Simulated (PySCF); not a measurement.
# Excited-state calculation of SiH3Br

The run: excited-state calculation of SiH3Br, SMILES [SiH3]Br. Method and program: TDDFT HF/def2-SVPD, vertical, IEF-PCM chloroform (non-equilibrium linear response), core orbitals frozen in the response (PySCF 2.14.0).

The geometry comes from this level: GFN2-xTB. It belongs to a series of runs on one base structure; here: solvent chloroform; HF/def2-SVPD; 12 states; conv 1e-07; aux def2-qzvpp-jkfit.

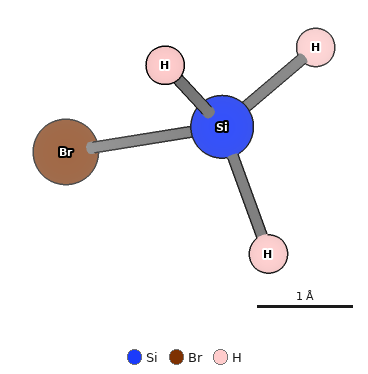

Figure 1. The structure (ball-and-stick view, seen at a tilt). Bond lengths as drawn: Br–Si 2.21 Å and H–Si 1.45 Å.

**Summary**

```csv
quantity,value
outcome,converged
total energy,−2862.733709 hartree
HOMO,−11.38 eV
LUMO,2.27 eV
dipole moment,2.33 D
mean polarisability,56.08 a.u.
lowest singlet excitation,7.95 eV
hardware,"1 CPU thread, shared host"
wall time,2.3 s
peak memory,0.41 GiB
```

**Notes**

Settings chosen away from the usual ones: solvent chloroform; HF/def2-SVPD; 12 states; conv 1e-07; aux def2-qzvpp-jkfit. Spin–orbit coupling is left out, which matters for the heavy atoms.

**Input file**
```
{"job": {"kind": "uv", "xc": "HF", "basis": "def2-SVPD", "solvent": "chloroform", "nstates": 12, "ntriplets": 2, "tda": false, "scf": {"conv": 1e-07, "aux": "def2-qzvpp-jkfit"}}, "charge": 0, "multiplicity": 1}
Si    -0.205111     0.007671    -0.012843
Br     2.001562    -0.079418     0.084740
H     -0.677946    -0.610470     1.214853
H     -0.535548     1.420409    -0.097725
H     -0.574336    -0.735340    -1.206210
```

The first line tells a small driver script what to run in PySCF; the rest is the geometry in Å.

Run as:
```bash
OMP_NUM_THREADS=1 python <driver script> task.json out
```

**The program's output**
```
final grid: 41120 points
cycle   1  E = -2862.7045488860  dE = -1.175e+00  |g| = 2.532e-01  |ddm| = 2.136e+00
cycle   2  E = -2862.7309828380  dE = -2.643e-02  |g| = 8.503e-02  |ddm| = 5.980e-01
cycle   3  E = -2862.7334212096  dE = -2.438e-03  |g| = 2.599e-02  |ddm| = 2.119e-01
cycle   4  E = -2862.7336893400  dE = -2.681e-04  |g| = 7.011e-03  |ddm| = 9.199e-02
cycle   5  E = -2862.7337072474  dE = -1.791e-05  |g| = 1.233e-03  |ddm| = 2.222e-02
cycle   6  E = -2862.7337085023  dE = -1.255e-06  |g| = 3.441e-04  |ddm| = 4.436e-03
cycle   7  E = -2862.7337086062  dE = -1.039e-07  |g| = 8.547e-05  |ddm| = 9.020e-04
cycle   8  E = -2862.7337086128  dE = -6.570e-09  |g| = 1.986e-05  |ddm| = 2.617e-04
converged SCF energy = -2862.7337086128

Static polarisability (au): isotropic 56.082, principal 51.179 51.201 65.867

Singlet excitations
state   eV       nm        f      main configurations
  1   7.9509    155.9   0.04206   H->L 0.45, H->L+1 0.31
  2   7.9535    155.9   0.04225   H-1->L 0.45, H-1->L+1 0.31
  3   8.8239    140.5   0.01504   H->L+1 0.41, H->L 0.24, H->L+7 0.14
  4   8.8262    140.5   0.01522   H-1->L+1 0.41, H-1->L 0.24, H-1->L+7 0.14
  5   9.4333    131.4   0.00000   H-1->L+5 0.38, H->L+6 0.37
  6   9.6017    129.1   0.02031   H->L+2 0.45, H->L+1 0.13, H-3->L 0.10
  7   9.6060    129.1   0.02033   H-1->L+2 0.45, H-1->L+1 0.13, H-4->L 0.10
  8   9.7146    127.6   0.03900   H->L+5 0.39, H-1->L+6 0.35
  9   9.7153    127.6   0.03932   H->L+6 0.37, H-1->L+5 0.36
 10   9.7767    126.8   0.70387   H-2->L 0.29, H->L+4 0.24, H-1->L+3 0.22
 11   9.8206    126.2   0.00146   H->L+3 0.34, H-1->L+4 0.34, H-1->L+3 0.12
 12   9.8207    126.2   0.00186   H-1->L+3 0.35, H->L+4 0.33, H->L+3 0.12

Triplet excitations (Tamm-Dancoff, eV): 7.4287 7.4309
```

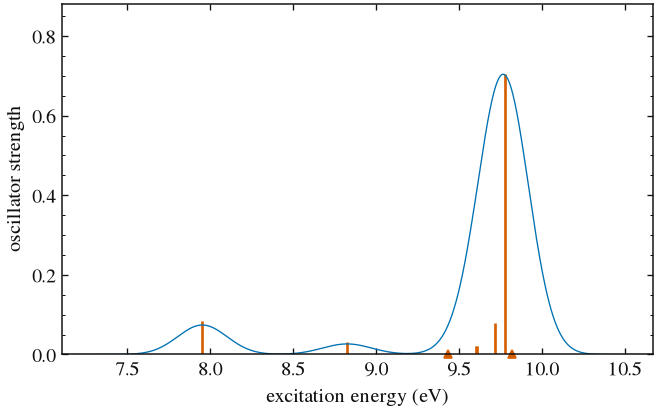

Figure 2. Computed excitations as sticks (degenerate states added up, dark ones marked on the axis), with a Gaussian envelope of 0.35 eV full width at half maximum, scaled to the tallest. Of the 12 states the lowest lies at 7.95 eV (f = 0.042); the strongest line is at 9.78 eV, or 127 nm (f = 0.704).

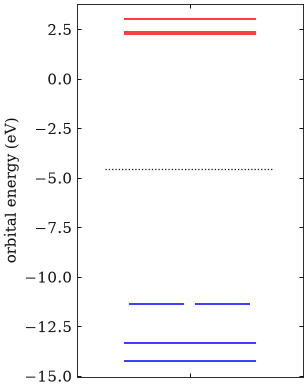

Figure 3. Orbital energies near the frontier; the dotted line parts filled from empty levels, and levels within 0.02 eV of each other stand side by side. Highest filled −11.38 eV, lowest empty 2.27 eV, 13.65 eV apart.
